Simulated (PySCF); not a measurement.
**SiClF2 (SMILES F[Si](F)Cl) at 5 levels**

We compute a comparison of 5 runs (U-wB97X-V/STO-3G, UB2PLYP/STO-3G, UM06-2X/STO-3G, NEVPT2(3,3)/STO-3G, ROCCSD(T)/STO-3G) of SiClF2. Input form: a Python script.

Program for the calculation: PySCF 2.14.0.

## Step 1: The structure to begin with

SiClF2: 4 atoms, total charge 0, spin state doublet. As SMILES, `F[Si](F)Cl`. One bond was lengthened or shortened from a relaxed shape.

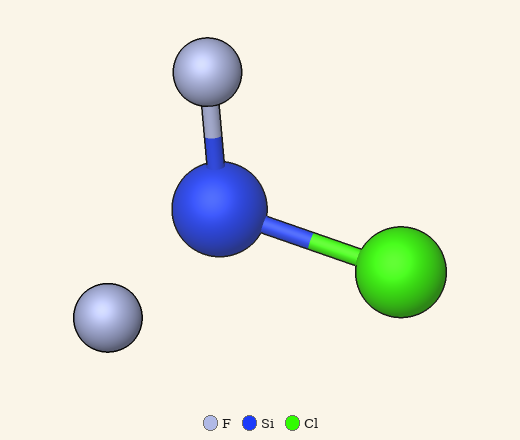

The structure, seen from a chosen angle (fluorine light blue, silicon blue, chlorine green).

## Step 2: A single-point energy at U-wB97X-V/STO-3G (run 1)

The input, calc.py:

```python
from pyscf import gto, dft

mol = gto.M(
    atom=[
    ('F', (1.525583, 0.218093, 1.010724)),
    ('Si', (0.221200, -0.316500, -0.265700)),
    ('F', (-0.871800, -1.157400, 0.514900)),
    ('Cl', (-0.657600, 1.344900, -1.047300)),
],
    max_memory=1860,
    spin=1,
    verbose=3,
    charge=0,
    basis='sto-3g',
)

mf = dft.UKS(mol)
mf.xc = 'wb97x-v'
mf.conv_tol = 1e-10
mf.nlcgrids.level = 1
mf.grids.level = 5
mf.kernel()
if not mf.converged:
    mf = mf.newton().run(mf.mo_coeff, mf.mo_occ)

e_final = mf.e_tot
print(f'total energy: {e_final:.8f} hartree')
```

The run is started by

```console
$ OMP_NUM_THREADS=1 python calc.py
```

The program printed:

```text
WARN: HOMO -0.223472132601533 >= LUMO -0.223472132601535

converged SCF energy = -937.981505532597  <S^2> = 0.76139384  2S+1 = 2.0113616
total energy: -937.98150553 hartree
```

Wall time 36 s (1 thread of Arm Neoverse V1, shared host); peak memory 0.24 GiB.

## Step 3: A single-point energy at UB2PLYP/STO-3G (run 2)

The input, run.py:

```python
from pyscf import gto, dft, mp

mol = gto.Mole()
mol.atom = '''
F    1.525583   0.218093   1.010724
Si   0.221200  -0.316500  -0.265700
F   -0.871800  -1.157400   0.514900
Cl  -0.657600   1.344900  -1.047300
'''
mol.spin = 1
mol.max_memory = 1860
mol.verbose = 4
mol.basis = 'sto-3g'
mol.build()

mf = dft.UKS(mol, xc='0.53*HF + 0.47*B88, 0.73*LYP')
mf.conv_tol = 1e-10
mf.grids.level = 5
mf.kernel()
if not mf.converged:
    mf = mf.newton().run(mf.mo_coeff, mf.mo_occ)

pt = mp.MP2(mf, frozen=12).run()
etot = mf.e_tot + 0.27 * pt.e_corr
print('PT2 part  %.8f' % (0.27 * pt.e_corr))
print('E = %.10f Eh' % etot)
```

The run is started by

```console
$ OMP_NUM_THREADS=1 python run.py
```

The program printed:

```text
PySCF version 2.14.0

[... 55 lines left out ...]
WARN: HOMO -0.21934881975853 >= LUMO -0.219348819758529
[... 58 lines left out ...]
converged SCF energy = -937.572822185199  <S^2> = 0.77457671  2S+1 = 2.0244275
[... 1 line left out ...]
******** <class 'pyscf.mp.ump2.UMP2'> ********
nocc = (np.int64(13), np.int64(12)), nmo = (16, 16)
frozen orbitals 12
E(UMP2) = -937.682124841492  E_corr = -0.109302656293062
E(SCS-UMP2) = -937.683779016024  E_corr = -0.11095683082496
E_corr(same-spin) = -0.0233150269923631
E_corr(oppo-spin) = -0.0859876293006992
PT2 part  -0.02951172
E = -937.6023339024 Eh
```

It took 9.3 s on 1 thread of Arm Neoverse V1, shared host; peak memory 0.24 GiB.

Runs 3 to 4 aren't shown in full; the table further down has their settings and results.

## Step 4: A single-point energy at ROCCSD(T)/STO-3G (run 5)

The input, calc.py:

```python
from pyscf import gto, cc

mol = gto.Mole()
mol.atom = '''
F      2.882934     0.412136     1.909992
Si     0.418007    -0.598098    -0.502100
F     -1.647463    -2.187169     0.973020
Cl    -1.242684     2.541493    -1.979110
'''
mol.verbose = 4
mol.basis = 'sto-3g'
mol.unit = 'bohr'
mol.charge = 0
mol.max_memory = 1860
mol.spin = 1
mol.build()

mf = mol.ROHF()
mf.conv_tol = 1e-10
mf.kernel()
if not mf.converged:
    mf = mf.newton().run(mf.mo_coeff, mf.mo_occ)

mycc = cc.CCSD(mf, frozen=12)
mycc.kernel()
e_t = mycc.ccsd_t()
e_final = mycc.e_tot + e_t
print('E = %.10f Eh' % e_final)
```

The run is started by

```console
$ OMP_NUM_THREADS=1 python calc.py
```

The program printed:

```text
PySCF version 2.14.0

[... 64 lines left out ...]
converged SCF energy = -936.267784742623
[... 1 line left out ...]
WARN: RCCSD method does not support ROHF method. ROHF object is converted to UHF object and UCCSD method is called.
[... 12 lines left out ...]
Init t2, MP2 energy = -0.0706433611919727
[... 21 lines left out ...]
UCCSD converged
[... 2 lines left out ...]
E = -936.3685040283 Eh
```

Wall time 1.2 s (1 thread of Arm Neoverse V1, shared host); peak memory 0.12 GiB.

## Step 5: All runs side by side

| run | level | nlc grid | frozen core orbitals | energy (Eh) | dipole moment (D) of the reference | HOMO energy (eV) | LUMO energy (eV) | wall time |
| --- | --- | --- | --- | --- | --- | --- | --- | --- |
| 1 | U-wB97X-V/STO-3G | 1 | – | -937.981506 | 2.37 | -6.36 | 1.70 | 36 s |
| 2 | UB2PLYP/STO-3G | – | 12 | -937.602334 | 2.32 | -5.55 | 0.97 | 9.3 s |
| 3 | UM06-2X/STO-3G | – | – | -938.151474 | 2.34 | -5.35 | 0.39 | 14 s |
| 4 | NEVPT2(3,3)/STO-3G | – | – | -936.353915 | 2.63 | – | – | 1.2 s |
| 5 | ROCCSD(T)/STO-3G | – | 12 | -936.368504 | 2.63 | – | – | 1.2 s |

## Step 6: What came out

| quantity | value |
| --- | --- |
| run 5: total energy | -936.36850 Eh |
| run 5: dipole moment (Hartree–Fock density) | 2.63 D |
| run 5: correlation energy (12 core orbitals frozen) | -100.7 mEh |
| run 5: (T) correction | -6.09 mEh |
| run 5: ⟨S²⟩ of the reference determinant | 0.750 |
| run 5: T1 diagnostic | 0.023 |

In words: Over runs 1, 2, 3 the dipole moment (its size) runs from 2.32 D (UB2PLYP/STO-3G) to 2.37 D (U-wB97X-V/STO-3G). A double hybrid's value is that of its SCF part. Totals of different functionals can't be ranked against each other. In runs 1, 2, 3, 4, 5 the basis is minimal, so the values are rough. All runs together took 62 s, the longest 36 s.
